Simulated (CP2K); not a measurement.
# C4H8Br2 (2,3-dibromobutane): AM1

Aim: the energy difference between two shapes of C4H8Br2 (2,3-dibromobutane) at AM1, from 2 runs. 

The calculation is run with CP2K 2026.2.

3 further runs of the same task are left out: 1 that didn't finish, 2 set aside as unsound or not needed.

### 1 The system as given

C4H8Br2: 14 atoms, total charge 0, spin state singlet. SMILES: `CC(Br)C(C)Br`. Geometry: relaxed at GFN2-xTB. This is one conformer, not always the lowest.

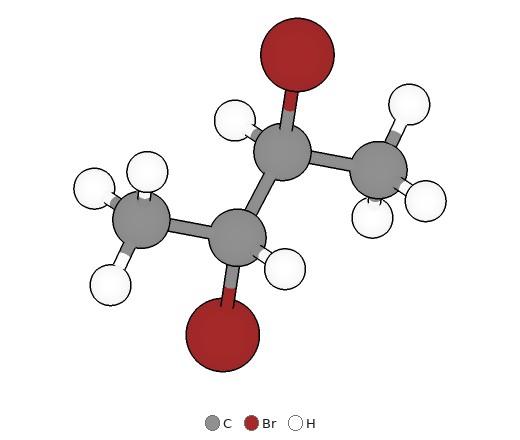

The structure, seen from a chosen angle (carbon grey, bromine red, hydrogen white).

### 2 Energy and gradient at AM1

File molecule.xyz:

```xyz
14

C     -0.097880     0.322350     1.926090
C      0.318170    -0.313620     0.613700
Br     2.286420    -0.128250     0.443770
C     -0.316700     0.314130    -0.614270
C      0.097290    -0.323640    -1.926010
Br    -2.285980     0.133950    -0.442700
H      0.087820     1.395560     1.909440
H     -1.157560     0.154270     2.109280
H      0.463530    -0.111890     2.750860
H      0.136940    -1.391460     0.625640
H     -0.135070     1.391820    -0.627250
H     -0.090030    -1.396410    -1.907840
H      1.157170    -0.157070    -2.109900
H     -0.464130     0.110270    -2.750810
```

File qs.inp:

```
&GLOBAL
 PROJECT_NAME qs
 RUN_TYPE ENERGY_FORCE
 PRINT_LEVEL MEDIUM
&END GLOBAL

&FORCE_EVAL
 METHOD QUICKSTEP
 &DFT
  ! Quickstep
  &QS
   METHOD AM1
   EPS_DEFAULT 1.0E-10
   &SE
    &COULOMB
     CUTOFF [angstrom] 50
     RC_RANGE [angstrom] 0
    &END COULOMB
    &EXCHANGE
     CUTOFF [angstrom] 50
     RC_RANGE [angstrom] 0
    &END EXCHANGE
   &END SE
  &END QS
  &POISSON
   PERIODIC NONE
   POISSON_SOLVER ANALYTIC
  &END POISSON
  &SCF
   SCF_GUESS ATOMIC
   EPS_SCF 1.0E-06
   MAX_SCF 80
   ADDED_MOS 8
   &DIAGONALIZATION
    ALGORITHM STANDARD
   &END DIAGONALIZATION
   &MIXING
    METHOD DIRECT_P_MIXING
    ALPHA 0.4
   &END MIXING
  &END SCF
  &PRINT
   &MOMENTS
    PERIODIC F
    REFERENCE COM
    MAX_MOMENT 1
   &END MOMENTS
   &MO ON
    ENERGIES T
    OCCUPATION_NUMBERS T
    NDIGITS 6
    &EACH
     QS_SCF 0
    &END EACH
    ADD_LAST NUMERIC
   &END MO
   &HIRSHFELD OFF
   &END HIRSHFELD
  &END PRINT
 &END DFT
 &SUBSYS
  &CELL
   ABC 12.6 10.8 13.5
   PERIODIC NONE
  &END CELL
  &TOPOLOGY
   COORD_FILE_NAME molecule.xyz
   COORD_FILE_FORMAT XYZ
   &CENTER_COORDINATES
   &END CENTER_COORDINATES
  &END TOPOLOGY
 &END SUBSYS
 &PRINT
  &FORCES ON
  &END FORCES
 &END PRINT
&END FORCE_EVAL
```

The run is started by

```sh
$ OMP_NUM_THREADS=1 cp2k.psmp -i qs.inp -o qs.out
```

The log of the run:

```text
CP2K| version string:                                       CP2K version 2026.2
[...]
 GLOBAL| Method name                                                        CP2K
[...]
 GLOBAL| Run type                                                   ENERGY_FORCE
[...]
                             - Atoms:                                         14
[...]
                             - Spherical basis functions:                     32
[...]
 Number of electrons:                                                         38
[...]
     1 P_Mix/Diag. 0.40E+00    0.0     0.83599149       -40.3833480869 -4.04E+01
[...]
    19 DIIS/Diag.  0.20E-06    0.0     0.00000034       -48.8620120600 -3.08E-11
  *** SCF run converged in    19 steps ***
  Core-core repulsion energy [eV]:                           3271.02572304136993
  Core Hamiltonian energy [eV]:                             -2122.35211552573082
  Two-electron integral energy [eV]:                        -4956.55314736623677
  Electronic energy [eV]:                                   -4600.62868920884921
  Total energy [eV]:                                        -1329.60296616747905
  Atomic reference energy [eV]:                              1329.09893789691250
  Heat of formation [kcal/mol]:                               -11.62316896292927
[...]
 SE_DIPOLE| Moment [Debye]         -0.00293047       0.00411253       0.00122934
 SE_DIPOLE| Derivative [a.u.]       0.00000000       0.00000000       0.00000000
 ENERGY| Total FORCE_EVAL ( QS ) energy [hartree]            -48.862012059968578
 FORCES| Atomic forces [hartree/bohr]
 FORCES|   Atom     x               y               z               |f|
 FORCES|      1  6.14316683E-03 -7.79027078E-03 -2.21089040E-02   2.42328383E-02
 FORCES|      2  1.44740452E-02  1.84702241E-02 -4.25100482E-03   2.38478135E-02
 FORCES|      3 -4.61101987E-03 -2.67310428E-03  2.30113936E-03   5.80536244E-03
 FORCES|      4 -1.48602631E-02 -1.82853844E-02  4.50484604E-03   2.39890879E-02
 FORCES|      5 -6.00072674E-03  7.80927013E-03  2.20299394E-02   2.41311345E-02
 FORCES|      6  4.80708099E-03  2.58160707E-03 -2.35115525E-03   5.94143533E-03
 FORCES|      7  3.05814468E-03  2.06419767E-02 -8.03224935E-04   2.08827350E-02
 FORCES|      8 -2.11725846E-02 -3.78080822E-03  3.20442585E-03   2.17449119E-02
 FORCES|      9  1.13146028E-02 -9.50945908E-03  1.61354694E-02   2.18815772E-02
 FORCES|     10 -1.68634714E-03 -1.62223174E-02  8.66809998E-04   1.63327495E-02
 FORCES|     11  1.81095568E-03  1.62513535E-02 -8.74369129E-04   1.63753037E-02
 FORCES|     12 -3.07573641E-03 -2.07534331E-02  8.01649404E-04   2.09954228E-02
 FORCES|     13  2.11325902E-02  3.71512987E-03 -3.24397823E-03   2.17005058E-02
[...]
```

Run time: 0.28 s. Hardware: 1 thread of Arm Neoverse V1, shared host.

### 3 The distorted shape

File molecule.xyz:

```xyz
14

C      0.006040     0.302444     1.955856
C      0.310146    -0.327050     0.516438
Br     2.280329    -0.065403     0.433332
C     -0.355520     0.356298    -0.585107
C      0.023565    -0.308492    -1.980540
Br    -2.320636     0.091079    -0.449222
H      0.068331     1.352809     1.889812
H     -1.090198     0.092801     2.025258
H      0.445361    -0.137093     2.729116
H      0.158024    -1.430010     0.657255
H     -0.085277     1.544837    -0.615370
H     -0.138227    -1.385454    -1.924017
H      1.098464    -0.162383    -2.142750
H     -0.399481     0.095621    -2.695011
```

File mol.inp:

```
&GLOBAL
  PROJECT_NAME mol
  RUN_TYPE ENERGY_FORCE
  PRINT_LEVEL MEDIUM
&END GLOBAL
&FORCE_EVAL
  METHOD QUICKSTEP
  &DFT
    # Quickstep
    &QS
      METHOD AM1
      EPS_DEFAULT 1.0E-10
      &SE
        &COULOMB
          CUTOFF [angstrom] 50
          RC_RANGE [angstrom] 0
        &END COULOMB
        &EXCHANGE
          CUTOFF [angstrom] 50
          RC_RANGE [angstrom] 0
        &END EXCHANGE
      &END SE
    &END QS
    # no periodic images
    &POISSON
      PERIODIC NONE
      POISSON_SOLVER ANALYTIC
    &END POISSON
    # self-consistent field
    &SCF
      SCF_GUESS ATOMIC
      EPS_SCF 1.0E-06
      MAX_SCF 80
      ADDED_MOS 8
      &DIAGONALIZATION
        ALGORITHM STANDARD
      &END DIAGONALIZATION
      &MIXING
        METHOD DIRECT_P_MIXING
        ALPHA 0.4
      &END MIXING
    &END SCF
    # extra output
    &PRINT
      &MOMENTS
        PERIODIC F
        REFERENCE COM
        MAX_MOMENT 1
      &END MOMENTS
      &MO ON
        ENERGIES T
        OCCUPATION_NUMBERS T
        NDIGITS 6
        &EACH
          QS_SCF 0
        &END EACH
        ADD_LAST NUMERIC
      &END MO
      &HIRSHFELD OFF
      &END HIRSHFELD
    &END PRINT
  &END DFT
  # structure
  &SUBSYS
    &CELL
      ABC 12.6 11 13.4
      PERIODIC NONE
    &END CELL
    &TOPOLOGY
      COORD_FILE_NAME molecule.xyz
      COORD_FILE_FORMAT XYZ
      &CENTER_COORDINATES
      &END CENTER_COORDINATES
    &END TOPOLOGY
  &END SUBSYS
  # extra output
  &PRINT
    &FORCES ON
    &END FORCES
  &END PRINT
&END FORCE_EVAL
```

The run is started by

```sh
$ OMP_NUM_THREADS=1 cp2k.psmp -i mol.inp > mol.out 2>&1
```

The log of the run:

```text
CP2K| version string:                                       CP2K version 2026.2
[...]
 GLOBAL| Method name                                                        CP2K
[...]
 GLOBAL| Run type                                                   ENERGY_FORCE
[...]
                             - Atoms:                                         14
[...]
                             - Spherical basis functions:                     32
[...]
 Number of electrons:                                                         38
[...]
     1 P_Mix/Diag. 0.40E+00    0.0     0.83572188       -40.3348179169 -4.03E+01
[...]
    20 DIIS/Diag.  0.12E-06    0.0     0.00000027       -48.7977025117 -1.88E-12
  *** SCF run converged in    20 steps ***
  Core-core repulsion energy [eV]:                           3263.11606715090466
  Core Hamiltonian energy [eV]:                             -2121.77671792911133
  Two-electron integral energy [eV]:                        -4938.38472717272998
  Electronic energy [eV]:                                   -4590.96908151547632
  Total energy [eV]:                                        -1327.85301436457144
  Atomic reference energy [eV]:                              1329.09893789691250
  Heat of formation [kcal/mol]:                                28.73168148884649
[...]
 SE_DIPOLE| Moment [Debye]          0.07521688      -0.01830996       0.01055565
 SE_DIPOLE| Derivative [a.u.]       0.00000000       0.00000000       0.00000000
 ENERGY| Total FORCE_EVAL ( QS ) energy [hartree]            -48.797702511724495
 FORCES| Atomic forces [hartree/bohr]
 FORCES|   Atom     x               y               z               |f|
 FORCES|      1 -7.24807784E-02 -1.22263430E-02 -1.17638836E-01   1.38714968E-01
 FORCES|      2  3.93892431E-02  9.32345697E-03  7.77175440E-02   8.76267993E-02
 FORCES|      3 -3.26494649E-03 -5.82299904E-03 -6.88760642E-03   9.59199226E-03
 FORCES|      4 -8.21976056E-03  2.25512784E-02 -5.69928544E-02   6.18410064E-02
 FORCES|      5  7.43704753E-02 -3.98249547E-02  1.67404774E-01   1.87460270E-01
 FORCES|      6  9.99469526E-03  8.77362815E-03  1.06218512E-03   1.33416162E-02
 FORCES|      7  1.30794389E-02  4.55417101E-02  1.59205813E-03   4.74094266E-02
 FORCES|      8 -1.14215262E-02 -1.01042628E-03  9.37713403E-03   1.48122539E-02
 FORCES|      9  5.41285392E-02 -4.21190971E-02  7.07893338E-02   9.85649374E-02
 FORCES|     10 -1.54842113E-03  4.36206624E-03 -1.22796778E-02   1.31230986E-02
 FORCES|     11 -1.60120458E-02 -5.08567428E-02  1.30587840E-03   5.33338468E-02
 FORCES|     12 -6.89262871E-03 -2.07952814E-02  2.61437588E-03   2.20632504E-02
 FORCES|     13  2.35581418E-02  2.02341015E-03  1.80271525E-03   2.37134986E-02
[...]
```

Wall time 0.28 s (1 thread of Arm Neoverse V1, shared host).

### 4 Outcome

Level: AM1.

```
                                                  quantity           value
                                 first shape: total energy    -48.86201 Eh
                                first shape: dipole moment          0.01 D
                                  first shape: HOMO energy       -10.77 eV
                                  first shape: LUMO energy        -0.11 eV
                                first shape: HOMO–LUMO gap        10.66 eV
    first shape: heat of formation at this unrelaxed shape  -11.6 kcal/mol
                     first shape: largest force on an atom      1.246 eV/Å
                             distorted shape: total energy    -48.79770 Eh
                            distorted shape: dipole moment          0.08 D
                              distorted shape: HOMO energy       -10.59 eV
                              distorted shape: LUMO energy        -0.19 eV
                            distorted shape: HOMO–LUMO gap        10.39 eV
distorted shape: heat of formation at this unrelaxed shape   28.7 kcal/mol
                 distorted shape: largest force on an atom      9.640 eV/Å
                    energy change with the atoms displaced        1.750 eV
```

**Reading.** With the atoms displaced the energy rises by 1.75 eV (40 kcal/mol). The first shape isn't relaxed at this level, so the change isn't measured from a minimum. The largest force (first shape) is 1.25 eV/Å: the shape isn't a stationary point for this species at this level.
